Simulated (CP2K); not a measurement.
# C4H7Al (SMILES C#[C][AlH][CH2]C) at AM1

What is the vertical ionisation energy of C4H7Al at AM1? 

The calculation is run with CP2K 2026.2.

### 1 The system as given

C4H7Al has 12 atoms, charge 0, and is taken as a singlet. As SMILES, `C#[C][AlH][CH2]C`. The shape comes from a force field and isn't a relaxed structure. This is one conformer, not always the lowest.

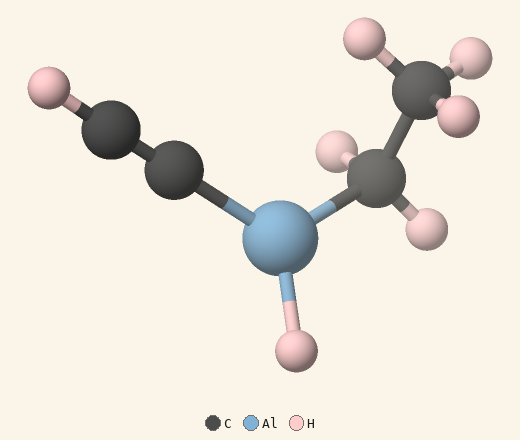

Viewed from a chosen angle; carbon dark grey, aluminium light blue, hydrogen pink.

### 2 Energy and gradient at AM1

The input, qs.inp:

```
&GLOBAL
   PROJECT_NAME qs
   RUN_TYPE ENERGY_FORCE
   PRINT_LEVEL MEDIUM
&END GLOBAL

&FORCE_EVAL
   METHOD Quickstep
   &DFT
      &QS
         METHOD AM1
         EPS_DEFAULT 1.0E-10
         &SE
            &COULOMB
               CUTOFF [angstrom] 50
               RC_RANGE [angstrom] 0
            &END COULOMB
            &EXCHANGE
               CUTOFF [angstrom] 50
               RC_RANGE [angstrom] 0
            &END EXCHANGE
         &END SE
      &END QS
      &POISSON
         PERIODIC NONE
         POISSON_SOLVER ANALYTIC
      &END POISSON
      &SCF
         SCF_GUESS ATOMIC
         EPS_SCF 1.0E-06
         MAX_SCF 80
         ADDED_MOS 4
         &DIAGONALIZATION
            ALGORITHM STANDARD
         &END DIAGONALIZATION
         &MIXING
            METHOD DIRECT_P_MIXING
            ALPHA 0.4
         &END MIXING
      &END SCF
      &PRINT
         &MOMENTS
            PERIODIC F
            REFERENCE COM
            MAX_MOMENT 1
         &END MOMENTS
         &MO ON
            ENERGIES T
            OCCUPATION_NUMBERS T
            NDIGITS 6
            &EACH
               QS_SCF 0
            &END EACH
            ADD_LAST NUMERIC
         &END MO
         &HIRSHFELD OFF
         &END HIRSHFELD
      &END PRINT
   &END DFT
   &SUBSYS
      &CELL
         ABC 19.6 21.9 20
         PERIODIC NONE
      &END CELL
      &COORD
         C      8.607300    12.969600    11.022200
         C      9.209500    12.000500    11.049100
         Al    10.232000    10.376000    11.096700
         C      9.774200     8.797500    10.028800
         C      9.644300     9.110200     8.529900
         H      7.984000    13.918400    10.974200
         H     11.616000    10.309800    12.003600
         H      8.736100     8.477900    10.374000
         H     10.430300     7.981600    10.245900
         H     10.645200     9.434900     8.206800
         H      8.898100     9.930700     8.382800
         H      9.345300     8.225400     7.996400
      &END COORD
   &END SUBSYS
   &PRINT
      &FORCES ON
      &END FORCES
   &END PRINT
&END FORCE_EVAL
```

Started as:

```console
$ OMP_NUM_THREADS=1 cp2k.psmp qs.inp > qs.out
```

Output:

```text
CP2K| version string:                                       CP2K version 2026.2
[...]
 GLOBAL| Method name                                                        CP2K
[...]
 GLOBAL| Run type                                                   ENERGY_FORCE
[...]
                             - Atoms:                                         12
[...]
                             - Spherical basis functions:                     27
[...]
 Number of electrons:                                                         26
[...]
     1 P_Mix/Diag. 0.40E+00    0.0     0.97587814       -16.4121654570 -1.64E+01
[...]
    15 DIIS/Diag.  0.45E-06    0.0     0.00000080       -24.0914683507 -2.19E-11
  *** SCF run converged in    15 steps ***
  Core-core repulsion energy [eV]:                           1523.14047143049220
  Core Hamiltonian energy [eV]:                              -992.92814249889807
  Two-electron integral energy [eV]:                        -2371.54904378012861
  Electronic energy [eV]:                                   -2178.70266438896215
  Total energy [eV]:                                         -655.56219295847018
  Atomic reference energy [eV]:                               658.36345177874341
  Heat of formation [kcal/mol]:                                64.59856813257264
[...]
 SE_DIPOLE| Moment [Debye]          0.37758232       0.25350936       0.13451225
 SE_DIPOLE| Derivative [a.u.]       0.00000000       0.00000000       0.00000000
 ENERGY| Total FORCE_EVAL ( QS ) energy [hartree]            -24.091468350683058
 FORCES| Atomic forces [hartree/bohr]
 FORCES|   Atom     x               y               z               |f|
 FORCES|      1 -1.03247887E-01  1.60186498E-01 -6.76640437E-03   1.90697731E-01
 FORCES|      2  1.15230847E-01 -1.86160465E-01  5.57943758E-03   2.19009126E-01
 FORCES|      3 -1.38470274E-03  2.17812677E-02 -1.77213712E-03   2.18970658E-02
 FORCES|      4 -3.71789553E-02  5.33398770E-02  3.07257405E-03   6.50911508E-02
 FORCES|      5  1.13919549E-02  1.61655510E-02  4.97843748E-02   5.35685136E-02
 FORCES|      6  2.65098005E-02 -3.80931298E-02  2.81629707E-03   4.64950276E-02
 FORCES|      7 -4.37338420E-02  3.75046083E-03 -2.63300676E-02   5.11858120E-02
 FORCES|      8  9.77395183E-03  4.31302054E-03  7.20098478E-04   1.07075124E-02
 FORCES|      9  2.14534705E-02 -1.74974822E-02  2.07973486E-03   2.77621789E-02
 FORCES|     10  7.94629470E-03  4.97561077E-03 -1.16091826E-02   1.49222459E-02
 FORCES|     11  1.47732386E-03 -1.84479474E-03 -2.32081592E-03   3.31239188E-03
 FORCES|     12 -8.23825659E-03 -2.09164135E-02 -1.52539094E-02   2.71670200E-02
 FORCES| Sum    -1.38777878E-17 -3.81639165E-16  9.43689571E-16
[...]
```

Wall time 0.22 s (1 thread of Arm Neoverse V2, shared host).

### 3 The doublet cation

The input, run.inp:

```
&GLOBAL
  PROJECT_NAME run
  RUN_TYPE ENERGY_FORCE
  PRINT_LEVEL MEDIUM
&END GLOBAL

&FORCE_EVAL
  METHOD QUICKSTEP
  &DFT
    CHARGE 1
    MULTIPLICITY 2
    LSD T
    &QS
      METHOD AM1
      EPS_DEFAULT 1.0E-10
      &SE
        &COULOMB
          CUTOFF [angstrom] 50
          RC_RANGE [angstrom] 0
        &END COULOMB
        &EXCHANGE
          CUTOFF [angstrom] 50
          RC_RANGE [angstrom] 0
        &END EXCHANGE
      &END SE
    &END QS
    &POISSON
      PERIODIC NONE
      POISSON_SOLVER ANALYTIC
    &END POISSON
    &SCF
      SCF_GUESS ATOMIC
      EPS_SCF 1.0E-06
      MAX_SCF 100
      ADDED_MOS 8
      &DIAGONALIZATION
        ALGORITHM STANDARD
      &END DIAGONALIZATION
      &MIXING
        METHOD DIRECT_P_MIXING
        ALPHA 0.4
      &END MIXING
    &END SCF
    &PRINT
      &MOMENTS
        PERIODIC F
        REFERENCE COM
        MAX_MOMENT 1
      &END MOMENTS
      &MO ON
        ENERGIES T
        OCCUPATION_NUMBERS T
        NDIGITS 6
        &EACH
          QS_SCF 0
        &END EACH
        ADD_LAST NUMERIC
      &END MO
      &HIRSHFELD OFF
      &END HIRSHFELD
    &END PRINT
  &END DFT
  &SUBSYS
    &CELL
      ABC [angstrom] 19.6 21.9 20
      PERIODIC NONE
    &END CELL
    &COORD
      C      8.607300    12.969600    11.022200
      C      9.209500    12.000500    11.049100
      Al    10.232000    10.376000    11.096700
      C      9.774200     8.797500    10.028800
      C      9.644300     9.110200     8.529900
      H      7.984000    13.918400    10.974200
      H     11.616000    10.309800    12.003600
      H      8.736100     8.477900    10.374000
      H     10.430300     7.981600    10.245900
      H     10.645200     9.434900     8.206800
      H      8.898100     9.930700     8.382800
      H      9.345300     8.225400     7.996400
    &END COORD
  &END SUBSYS
  &PRINT
    &FORCES ON
    &END FORCES
  &END PRINT
&END FORCE_EVAL
```

Started as:

```console
$ OMP_NUM_THREADS=1 cp2k.psmp run.inp > run.out
```

Output:

```text
CP2K| version string:                                       CP2K version 2026.2
[...]
 GLOBAL| Method name                                                        CP2K
[...]
 GLOBAL| Run type                                                   ENERGY_FORCE
[...]
                             - Atoms:                                         12
[...]
                             - Spherical basis functions:                     27
[...]
 Number of electrons:                                                         13
[...]
     1 P_Mix/Diag. 0.40E+00    0.0     0.48385940       -16.0543468012 -1.61E+01
[...]
    30 DIIS/Diag.  0.12E-06    0.0     0.00000055       -23.7397242379 -1.48E-12
  *** SCF run converged in    30 steps ***
  Core-core repulsion energy [eV]:                           1523.14047143049220
  Core Hamiltonian energy [eV]:                              -975.09247121208671
  Two-electron integral energy [eV]:                        -2388.07749821001198
  Electronic energy [eV]:                                   -2169.13122031709281
  Total energy [eV]:                                         -645.99074888660061
  Atomic reference energy [eV]:                               658.36345177874341
  Heat of formation [kcal/mol]:                               285.32132946009182
[...]
 SE_DIPOLE| Moment [Debye]         -0.79070483       2.98377438       0.05336251
 SE_DIPOLE| Derivative [a.u.]       0.00000000       0.00000000       0.00000000
 ENERGY| Total FORCE_EVAL ( QS ) energy [hartree]            -23.739724237911929
 FORCES| Atomic forces [hartree/bohr]
 FORCES|   Atom     x               y               z               |f|
 FORCES|      1 -1.05369895E-01  1.63457372E-01 -6.85409301E-03   1.94597292E-01
 FORCES|      2  1.26685969E-01 -2.10605506E-01  3.01211786E-03   2.45790738E-01
 FORCES|      3 -2.43304361E-02  7.49970700E-02  1.00376971E-02   7.94813563E-02
 FORCES|      4 -4.14474973E-02 -4.37986039E-04 -4.49839565E-02   6.11689726E-02
 FORCES|      5  1.95967681E-02  3.77651228E-02  7.06690087E-02   8.24884635E-02
 FORCES|      6  2.40290106E-02 -3.32848213E-02  3.12949011E-03   4.11711839E-02
 FORCES|      7 -3.18462153E-02 -7.09147019E-03 -2.41933568E-02   4.06175934E-02
 FORCES|      8  2.78488021E-03  1.62570462E-02  1.40304185E-02   2.16540932E-02
 FORCES|      9  3.04434854E-02 -1.53211618E-02  8.13346665E-03   3.50385086E-02
 FORCES|     10  1.07955694E-02  3.58259692E-03 -1.47778279E-02   1.86484186E-02
 FORCES|     11 -1.79095853E-03 -1.00466642E-03 -4.59818791E-03   5.03589308E-03
 FORCES|     12 -9.55068045E-03 -2.83135966E-02 -1.36047768E-02   3.28323804E-02
 FORCES| Sum    -5.41233725E-16  3.19189120E-16  1.14491749E-15
[...]
```

Wall time 0.28 s (1 thread of Arm Neoverse V2, shared host).

### 4 Results

Level: AM1.

| quantity | value |
| --- | --- |
| singlet C4H7Al: total energy | -24.09147 Eh |
| singlet C4H7Al: dipole moment | 0.47 D |
| singlet C4H7Al: HOMO energy | -10.00 eV |
| singlet C4H7Al: LUMO energy | -0.89 eV |
| singlet C4H7Al: HOMO–LUMO gap | 9.11 eV |
| singlet C4H7Al: heat of formation at this unrelaxed shape | 64.6 kcal/mol |
| singlet C4H7Al: largest force on an atom | 11.262 eV/Å |
| doublet cation: total energy | -23.73972 Eh |
| doublet cation: HOMO energy (highest over α and β) | -15.52 eV |
| doublet cation: LUMO energy (lowest over α and β) | -9.12 eV |
| doublet cation: heat of formation at this unrelaxed shape | 285.3 kcal/mol |
| doublet cation: largest force on an atom | 12.639 eV/Å |
| vertical ionisation energy (to the doublet cation) | 9.571 eV |

**Reading.** Removing an electron at fixed nuclei costs 9.57 eV (924 kJ/mol). The largest force (singlet C4H7Al) is 11.26 eV/Å: the shape isn't a stationary point for this species at this level. Mulliken charges (doublet cation) run from -0.42 on C2 to +0.84 on Al3.
